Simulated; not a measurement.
Run report: Si2H4ClF (charge −1), geometry relaxation

- system: Si2H4ClF, charge −1, multiplicity 2
- method: r2SCAN/def2-SVP, UKS

The geometry comes from this level: PBE0-D4/def2-TZVP. Figures and captions count atoms from 1; the log counts them from 0 in places.

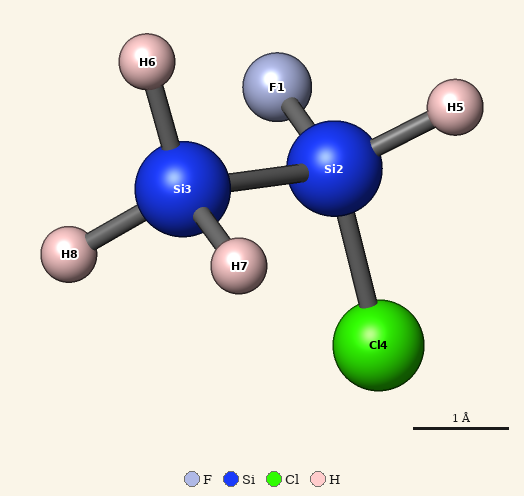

Figure 1. The starting structure (ball-and-stick view, seen at a tilt; atoms are numbered from 1 in the order of the input).

### Summary

- outcome: converged
- total energy: −1140.995057 hartree
- basis functions: 88
- largest force: 0.008 eV/Å
- ⟨S²⟩: 0.759
- SCF solution under orbital rotations: stable
- hardware: 1 thread of Arm Neoverse V2, 24 GiB of memory available, shared host
- wall time: 2.6 min
- peak memory: 0.24 GiB

### The input
```yaml
crystal:
  periodic: [false, false, false]
  atoms:
    - {symbol: F, position_ang: [-1.329000, 1.796800, 0.161200]}
    - {symbol: Si, position_ang: [-0.382900, 0.812800, -0.667700]}
    - {symbol: Si, position_ang: [0.539000, -0.793000, 0.761300]}
    - {symbol: Cl, position_ang: [-1.534100, -0.130100, -2.075900]}
    - {symbol: H, position_ang: [0.596600, 1.655400, -1.392300]}
    - {symbol: H, position_ang: [1.355700, -0.131100, 1.812300]}
    - {symbol: H, position_ang: [1.403500, -1.693800, -0.044400]}
    - {symbol: H, position_ang: [-0.556600, -1.574100, 1.389600]}
basis:
  gaussian: {orbitals: def2-SVP}
total_charge: -1
magnetization: {spin_polarized: true, initial_magnetization: 1}
hamiltonian: {xc: {name: r2SCAN}}
relax: {}
```

Launched with:
```bash
dft run molecule.yaml --threads 1 --pin off --max-ram 3480MiB --events-out events.jsonl --progress --plain --runs-dir runs
```

### Log
```
The last accepted step is kept in runs//last_step.txt (removed where the run ends without a failure and the disk answers)
Functional definition: r2SCAN
  name "r2SCAN"
  parameter k0 = 0.174
  parameter k1 = 0.065
  parameter a1 = 4.9479
  exchange = r2scan_x(k0 = k0, k1 = k1, a1 = a1)
  correlation = r2scan_c
967 factors; their error is unknown
mean field evaluation 1: about -31044.6474 eV, gradient 1.5e1 eV
mean field evaluation 2: about -31042.6442 eV, gradient 2.3e1 eV
mean field evaluation 4: about -31046.7268 eV, gradient 1.7e0 eV
mean field evaluation 8: about -31046.7611 eV, gradient 2.3e-1 eV
mean field evaluation 16: about -31046.6834 eV, gradient 3.4e-3 eV
mean field evaluation 32: about -31045.1627 eV, gradient 5.3e0 eV
mean field -31046.68338690 eV, -1140.9445702708 hartree, gradient 8.5e-6 eV, S^2 0.754512; 4 other end points of the search recorded, 0 dependent functions left out
the calculation of the forces begins
reference -31046.68339740 eV, -1140.9445706565 hartree; 30, 29 occupied and 58, 59 virtual orbitals, 967 factors
relax step   1: F+E_penalty+E_count = -31046.68338690 eV  Δ(F+E_penalty+E_count) = +0.000e0 eV  max|allowed force component| = 3.481e0 eV/Å  Δτ_max = 0.0000 Å  (99 SCF iters, accepted)
these checks for a lower state are left out or cut short: starts, cluster_reference, orbital_swaps, neighbouring_geometries, increment
967 factors; their error is unknown
mean field -31047.42601712 eV, -1140.9718614281 hartree, gradient 3.3e-5 eV, S^2 0.754217; 0 other end points of the search recorded, 0 dependent functions left out
[... from here on the field's lines of each further geometry are left out, up to the last ...]
relax step   2: F+E_penalty+E_count = -31047.42601712 eV  Δ(F+E_penalty+E_count) = -7.426e-1 eV  max|allowed force component| = 8.157e-1 eV/Å  Δτ_max = 0.1950 Å  (40 SCF iters, accepted)
relax step   3: F+E_penalty+E_count = -31047.56652266 eV  Δ(F+E_penalty+E_count) = -1.405e-1 eV  max|allowed force component| = 6.469e-1 eV/Å  Δτ_max = 0.1950 Å  (40 SCF iters, accepted)
relax step   4: F+E_penalty+E_count = -31047.61440057 eV  Δ(F+E_penalty+E_count) = -4.788e-2 eV  max|allowed force component| = 5.008e-1 eV/Å  Δτ_max = 0.0661 Å  (38 SCF iters, accepted)
relax step   5: F+E_penalty+E_count = -31047.76663186 eV  Δ(F+E_penalty+E_count) = -1.522e-1 eV  max|allowed force component| = 9.364e-1 eV/Å  Δτ_max = 0.1283 Å  (39 SCF iters, accepted)
relax step   6: F+E_penalty+E_count = -31047.76270494 eV  Δ(F+E_penalty+E_count) = +3.927e-3 eV  max|allowed force component| = 9.499e-1 eV/Å  Δτ_max = 0.1966 Å  (39 SCF iters, rejected (line search))
relax step   7: F+E_penalty+E_count = -31047.94838195 eV  Δ(F+E_penalty+E_count) = -1.818e-1 eV  max|allowed force component| = 7.612e-1 eV/Å  Δτ_max = 0.0957 Å  (34 SCF iters, accepted)
relax step   8: F+E_penalty+E_count = -31048.03068369 eV  Δ(F+E_penalty+E_count) = -8.230e-2 eV  max|allowed force component| = 3.116e-1 eV/Å  Δτ_max = 0.0952 Å  (33 SCF iters, accepted)
relax step   9: F+E_penalty+E_count = -31048.04881677 eV  Δ(F+E_penalty+E_count) = -1.813e-2 eV  max|allowed force component| = 2.201e-1 eV/Å  Δτ_max = 0.0613 Å  (33 SCF iters, accepted)
relax step  10: F+E_penalty+E_count = -31048.05109746 eV  Δ(F+E_penalty+E_count) = -2.281e-3 eV  max|allowed force component| = 1.851e-1 eV/Å  Δτ_max = 0.0845 Å  (33 SCF iters, accepted)
relax step  11: F+E_penalty+E_count = -31048.05658586 eV  Δ(F+E_penalty+E_count) = -5.488e-3 eV  max|allowed force component| = 2.776e-2 eV/Å  Δτ_max = 0.0327 Å  (35 SCF iters, accepted)
relax step  12: F+E_penalty+E_count = -31048.05699516 eV  Δ(F+E_penalty+E_count) = -4.093e-4 eV  max|allowed force component| = 1.830e-2 eV/Å  Δτ_max = 0.0063 Å  (28 SCF iters, accepted)
the calculation of the forces begins
reference -31048.05719680 eV, -1140.9950568533 hartree; 30, 29 occupied and 58, 59 virtual orbitals, 967 factors
relax step  13: F+E_penalty+E_count = -31048.05718571 eV  Δ(F+E_penalty+E_count) = -1.906e-4 eV  max|allowed force component| = 6.005e-3 eV/Å  Δτ_max = 0.0114 Å  (35 SCF iters, accepted)
```

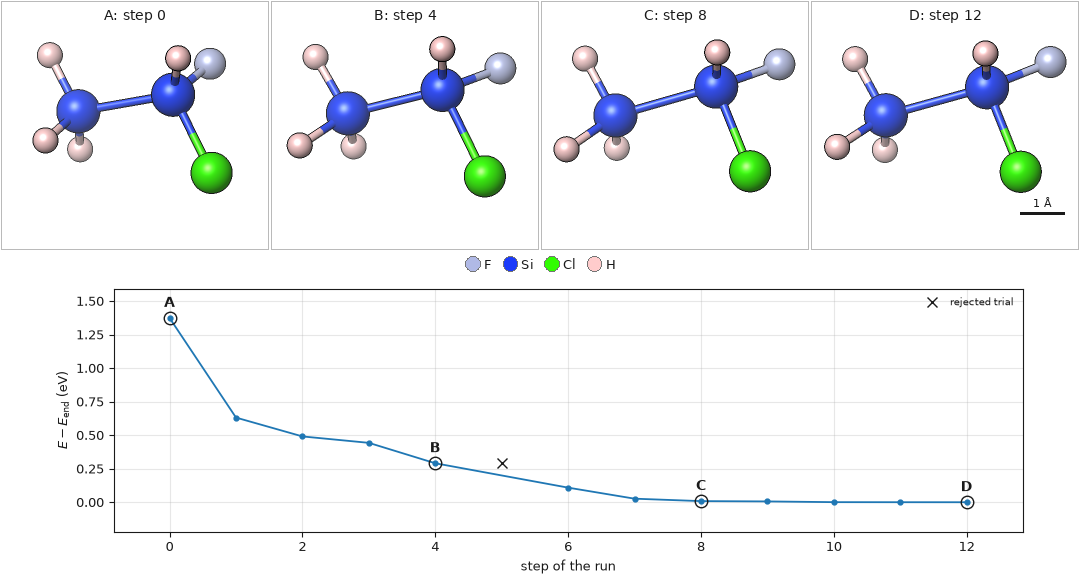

Figure 2. Frames of the relaxation (ball-and-stick view, seen at a tilt) above the curves, on which the letters mark them (the first geometry is step 0 here and step 1 in the log).

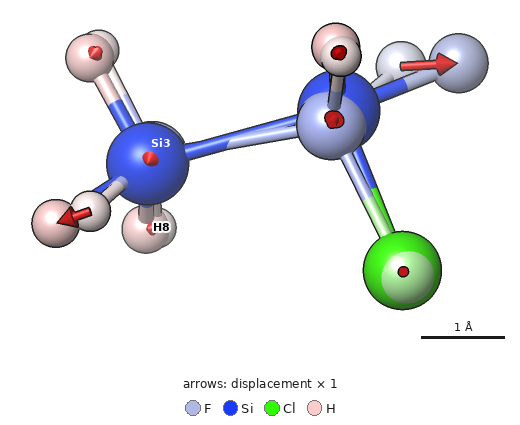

Figure 3. Start (faint) and end (solid) with the displacements as red arrows, at true length (ball-and-stick view, seen at a tilt). The two geometries are laid on each other by the best rigid fit. The largest move after the best rigid fit is that of F1, 0.74 Å. Largest moves by element: F 0.74 Å, H 0.46 Å, Si 0.34 Å, Cl 0.11 Å. Distances before and after: Si2–Cl4 2.049 → 2.177 Å, Si2–Si3 2.339 → 2.436 Å, F1–Si2 1.597 → 1.693 Å, Si3–H7 1.486 → 1.552 Å. Among the angles that change: F1–Si2–Si3 109.8° → 150.9°, Si2–Si3–H7 108.3° → 139.0°, Si3–Si2–H5 115.4° → 102.3°. Over 12 geometry steps the energy falls by 1.374 eV. The largest force component goes from 3.5 to 0.006 eV/Å. The line search rejected the trial step at point 5 (counted from 0) and went back. (Atoms are counted from 1 in the order of the input.)

```
967 factors; their error is unknown
mean field -31048.05718571 eV, -1140.9950564459 hartree, gradient 1.1e-5 eV, S^2 0.759159; 1 other end points of the search recorded, 0 dependent functions left out
the calculation of the forces begins
reference -31048.05719680 eV, -1140.9950568533 hartree; 30, 29 occupied and 58, 59 virtual orbitals, 967 factors
Total energy: -31048.05719680 eV, -1140.9950568533 hartree
Atom 0 at    -1.664817     2.240304    -0.332435 Å, force    -0.001640     0.002931     0.000955 eV/Å
Atom 1 at    -0.534646     0.982704    -0.418922 Å, force     0.005114     0.002521     0.005170 eV/Å
Atom 2 at     0.651459    -0.885158     0.599349 Å, force    -0.001518    -0.004602     0.001346 eV/Å
Atom 3 at    -1.572632    -0.136961    -1.970276 Å, force    -0.003049    -0.001914    -0.006005 eV/Å
Atom 4 at     0.572264     1.694984    -1.173723 Å, force    -0.000817    -0.004948    -0.000342 eV/Å
Atom 5 at     1.480888    -0.249180     1.702954 Å, force    -0.001998    -0.001244    -0.000739 eV/Å
Atom 6 at     1.574630    -2.057908     0.175464 Å, force    -0.001853     0.005257     0.001878 eV/Å
Atom 7 at    -0.414947    -1.645885     1.361688 Å, force     0.005760     0.001999    -0.002263 eV/Å
Dipole moment:    -0.201070     0.157346    -0.205315 e Å
```

### Trajectory as extended XYZ (Å, eV, eV/Å), 13 frames, from step=1 to step=13
```
8
Properties=species:S:1:pos:R:3:forces:R:3 step=1 energy=-31046.68339
F    -1.3290    1.7968    0.1612   -1.8395   1.7386   0.5481
Si   -0.3829    0.8128   -0.6677    3.4813  -2.2503   0.9573
Si    0.5390   -0.7930    0.7613   -1.4564   2.4111  -1.0057
Cl   -1.5341   -0.1301   -2.0759   -1.4730  -0.4341  -1.1233
H     0.5966    1.6554   -1.3923   -0.0541   0.8023  -0.1115
H     1.3557   -0.1311    1.8123    0.6777  -0.2011   0.3514
H     1.4035   -1.6938   -0.0444    0.7161  -1.1789   0.1249
H    -0.5566   -1.5741    1.3896   -0.0522  -0.8875   0.2588
8
Properties=species:S:1:pos:R:3:forces:R:3 step=2 energy=-31047.42602
F    -1.4233    1.8611    0.0072   -0.8157   0.6216   0.0624
Si   -0.3256    0.8282   -0.6445    0.7329  -0.5921  -0.0420
Si    0.5088   -0.7341    0.7431    0.2355  -0.0645  -0.0724
Cl   -1.6247   -0.0729   -2.0975   -0.5285  -0.0932  -0.2914
H     0.5674    1.7727   -1.3979    0.1615   0.1286   0.2409
H     1.4470   -0.2148    1.8179    0.1984  -0.0359   0.0880
H     1.4218   -1.8137    0.1083    0.1468  -0.1463   0.0806
H    -0.4791   -1.6837    1.4075   -0.1310   0.1818  -0.0660
8
Properties=species:S:1:pos:R:3:forces:R:3 step=3 energy=-31047.56652
F    -1.5422    1.8941   -0.1438    0.0287  -0.0378   0.1353
Si   -0.3435    0.8153   -0.6227   -0.2118   0.6072  -0.0229
Si    0.5640   -0.7340    0.7350    0.2415  -0.6469  -0.0321
Cl   -1.7266   -0.0368   -2.1005    0.0046  -0.2155  -0.1241
H     0.6123    1.7812   -1.2899    0.0547  -0.2605   0.1455
H     1.5401   -0.2697    1.8228   -0.1303   0.0809  -0.0653
H     1.4785   -1.8736    0.1594   -0.0615   0.1224   0.0398
H    -0.4903   -1.6337    1.3838    0.0740   0.3504  -0.0763
8
Properties=species:S:1:pos:R:3:forces:R:3 step=4 energy=-31047.61440
F    -1.5631    1.9056   -0.1200    0.0753  -0.1492  -0.1533
Si   -0.3624    0.8222   -0.6128   -0.1715   0.5008   0.2812
Si    0.5846   -0.7513    0.7045    0.0538  -0.4000  -0.1739
Cl   -1.7310   -0.0707   -2.1076    0.1943   0.0062   0.1286
H     0.6422    1.7587   -1.2419   -0.0894  -0.1693  -0.0142
H     1.5329   -0.2509    1.7981   -0.1291   0.0763  -0.1223
H     1.5012   -1.8965    0.1587   -0.0418  -0.0069   0.0773
H    -0.5122   -1.5741    1.3651    0.1084   0.1422  -0.0233
8
Properties=species:S:1:pos:R:3:forces:R:3 step=5 energy=-31047.76663
F    -1.6596    1.9782   -0.1480    0.3681  -0.1109  -0.4397
Si   -0.3948    0.8878   -0.5239   -0.9364   0.2926   0.5229
Si    0.6252   -0.8238    0.6076    0.1361  -0.1299  -0.1169
Cl   -1.6811   -0.1652   -2.0487    0.6893   0.3840   0.4393
H     0.6958    1.7371   -1.1273   -0.2545   0.0068  -0.3633
H     1.5109   -0.2042    1.6930   -0.1770  -0.0098  -0.2120
H     1.5453   -2.0010    0.1650   -0.0861  -0.2456   0.1814
H    -0.5494   -1.4661    1.3264    0.2606  -0.1872  -0.0117
8
Properties=species:S:1:pos:R:3:forces:R:3 step=6 energy=-31047.76271 accepted=F
F    -1.7678    2.1282   -0.2147    0.9488  -0.5778  -0.2475
Si   -0.4731    0.9807   -0.3699   -0.9499  -0.1704  -0.5657
Si    0.6769   -0.9176    0.5008   -0.3295   0.5192   0.7971
Cl   -1.5489   -0.2435   -1.9798    0.3675   0.6631   0.4477
H     0.6858    1.6971   -1.0408   -0.3582   0.3402  -0.2825
H     1.4895   -0.1560    1.5659    0.0021  -0.3651  -0.1113
H     1.5781   -2.1462    0.1861   -0.2331   0.0372   0.0431
H    -0.5482   -1.3998    1.2966    0.5524  -0.4465  -0.0808
8
Properties=species:S:1:pos:R:3:forces:R:3 step=7 energy=-31047.94838
F    -1.6892    2.0554   -0.1962    0.2718  -0.0456  -0.2438
Si   -0.4351    0.9311   -0.4533   -0.7612   0.1399   0.0649
Si    0.6375   -0.8579    0.5844    0.1378  -0.0347   0.0563
Cl   -1.5921   -0.1681   -2.0198    0.4337   0.3132   0.3357
H     0.6472    1.7331   -1.1380   -0.1439   0.0336  -0.2160
H     1.5079   -0.1985    1.6537   -0.1066  -0.0825  -0.0997
H     1.5348   -2.0576    0.1763   -0.0502  -0.1724   0.1098
H    -0.5188   -1.4946    1.3370    0.2185  -0.1516  -0.0072
8
Properties=species:S:1:pos:R:3:forces:R:3 step=8 energy=-31048.03068
F    -1.7074    2.1352   -0.2448    0.1571  -0.0362  -0.0727
Si   -0.4845    0.9705   -0.4076   -0.3116  -0.0363  -0.2821
Si    0.6553   -0.8868    0.5775   -0.0217   0.1183   0.1195
Cl   -1.5253   -0.1514   -2.0055    0.1333   0.1803   0.2009
H     0.5899    1.7308   -1.1639   -0.0774   0.0416  -0.0051
H     1.5090   -0.2089    1.6413   -0.0121  -0.1111   0.0019
H     1.5297   -2.1068    0.1948    0.0013  -0.0584   0.0208
H    -0.4745   -1.5397    1.3523    0.1311  -0.0982   0.0169
8
Properties=species:S:1:pos:R:3:forces:R:3 step=9 energy=-31048.04882
F    -1.7061    2.1781   -0.2870    0.0895  -0.0304   0.0053
Si   -0.5082    0.9850   -0.4112   -0.2201  -0.0724  -0.1887
Si    0.6606   -0.8929    0.5942   -0.0139   0.0724  -0.0493
Cl   -1.5218   -0.1290   -2.0100    0.0570   0.0628   0.1316
H     0.5557    1.7388   -1.1801    0.0574   0.0268   0.0196
H     1.5179   -0.2376    1.6622    0.0107  -0.0352   0.0413
H     1.5312   -2.1164    0.2024    0.0110   0.0156  -0.0021
H    -0.4370   -1.5831    1.3737    0.0085  -0.0395   0.0424
8
Properties=species:S:1:pos:R:3:forces:R:3 step=10 energy=-31048.05110
F    -1.6660    2.2239   -0.2941   -0.0364   0.0679  -0.1058
Si   -0.5280    0.9822   -0.4347    0.0367  -0.1004   0.1851
Si    0.6534   -0.8698    0.6069    0.0030  -0.0701  -0.0420
Cl   -1.5652   -0.1358   -1.9862   -0.0089   0.0198   0.0255
H     0.5708    1.6832   -1.2046   -0.0041   0.0626  -0.0162
H     1.4818   -0.2591    1.7289   -0.0276   0.0186  -0.0609
H     1.5644   -2.0472    0.1672    0.0274  -0.0221   0.0421
H    -0.4190   -1.6345    1.3606    0.0099   0.0236  -0.0277
8
Properties=species:S:1:pos:R:3:forces:R:3 step=11 energy=-31048.05659
F    -1.6760    2.2323   -0.3241    0.0070   0.0071  -0.0106
Si   -0.5344    0.9862   -0.4202    0.0215  -0.0246   0.0239
Si    0.6568   -0.8820    0.5972   -0.0203  -0.0278   0.0228
Cl   -1.5598   -0.1358   -1.9762   -0.0217  -0.0089  -0.0102
H     0.5668    1.6994   -1.1792    0.0080   0.0275  -0.0043
H     1.4898   -0.2571    1.7047   -0.0010   0.0126  -0.0103
H     1.5652   -2.0692    0.1792    0.0030   0.0173  -0.0046
H    -0.4162   -1.6309    1.3627    0.0035  -0.0032  -0.0065
8
Properties=species:S:1:pos:R:3:forces:R:3 step=12 energy=-31048.05699
F    -1.6721    2.2326   -0.3283    0.0001   0.0141  -0.0002
Si   -0.5326    0.9846   -0.4199    0.0041  -0.0183   0.0140
Si    0.6543   -0.8842    0.5984   -0.0092  -0.0109   0.0050
Cl   -1.5656   -0.1360   -1.9738   -0.0049  -0.0060  -0.0064
H     0.5695    1.7014   -1.1758    0.0064   0.0053  -0.0040
H     1.4872   -0.2527    1.7021   -0.0022   0.0034  -0.0043
H     1.5681   -2.0662    0.1783    0.0006   0.0117  -0.0004
H    -0.4165   -1.6366    1.3631    0.0052   0.0007  -0.0037
8
Properties=species:S:1:pos:R:3:forces:R:3 step=13 energy=-31048.05719
F    -1.6648    2.2403   -0.3324   -0.0016   0.0029   0.0010
Si   -0.5346    0.9827   -0.4189    0.0051   0.0025   0.0052
Si    0.6515   -0.8852    0.5993   -0.0015  -0.0046   0.0013
Cl   -1.5726   -0.1370   -1.9703   -0.0030  -0.0019  -0.0060
H     0.5723    1.6950   -1.1737   -0.0008  -0.0049  -0.0003
H     1.4809   -0.2492    1.7030   -0.0020  -0.0012  -0.0007
H     1.5746   -2.0579    0.1755   -0.0019   0.0053   0.0019
H    -0.4149   -1.6459    1.3617    0.0058   0.0020  -0.0023
```
